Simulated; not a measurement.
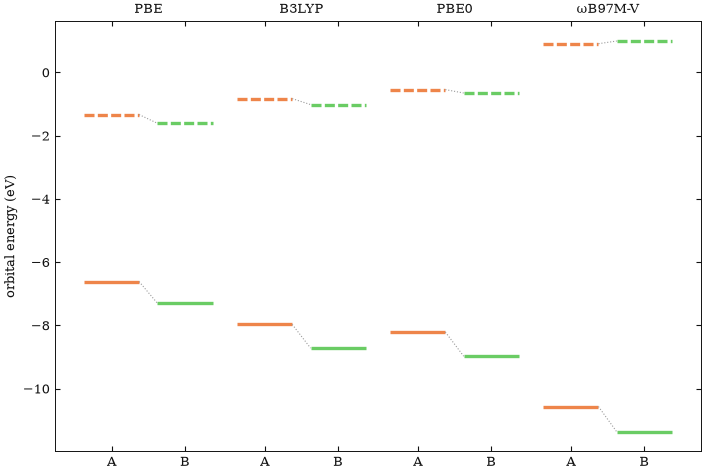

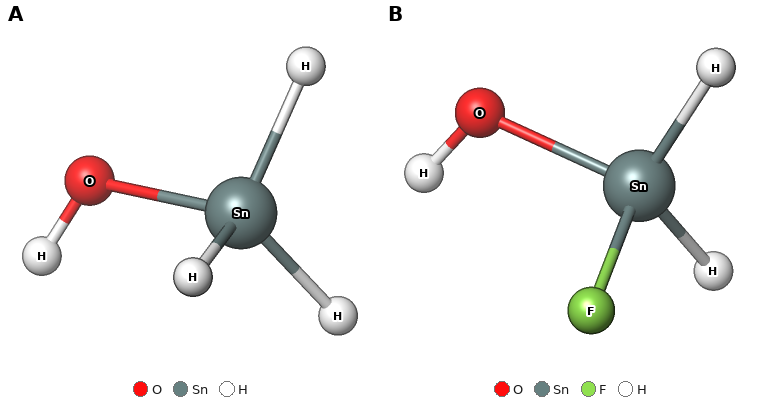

One change: A, SnH₄O (SMILES [OH][SnH3]), becomes B, SnH₃OF (SMILES [OH][SnH2][F]). H on Sn is replaced by F. HOMO (solid) and LUMO (dashed) computed in def2-TZVPP at PBE0-D4/def2-TZVP geometries, both minima by their frequencies, gas phase. Empty levels above zero depend strongly on the basis.

What does the change do to HOMO and LUMO?

PBE: the HOMO falls by 0.69 eV, the LUMO falls by 0.28 eV, and the separation goes from 5.28 to 5.69 eV. B3LYP: the HOMO falls by 0.75 eV, the LUMO falls by 0.19 eV, and the separation goes from 7.14 to 7.70 eV. PBE0: the HOMO falls by 0.77 eV, the LUMO falls by 0.11 eV, and the separation goes from 7.67 to 8.32 eV. ωB97M-V: the HOMO falls by 0.80 eV, the LUMO rises by 0.09 eV, and the separation goes from 11.48 to 12.36 eV.

Do the functionals agree on the effect?

Not on every direction; the HOMO shift lies between −0.80 and −0.69 eV and the LUMO shift between −0.28 and 0.09 eV, while the separations themselves differ by up to 6.7 eV between functionals.

Note: core potentials past krypton; spin-orbit coupling is left out, and with Sn it can shift these values.
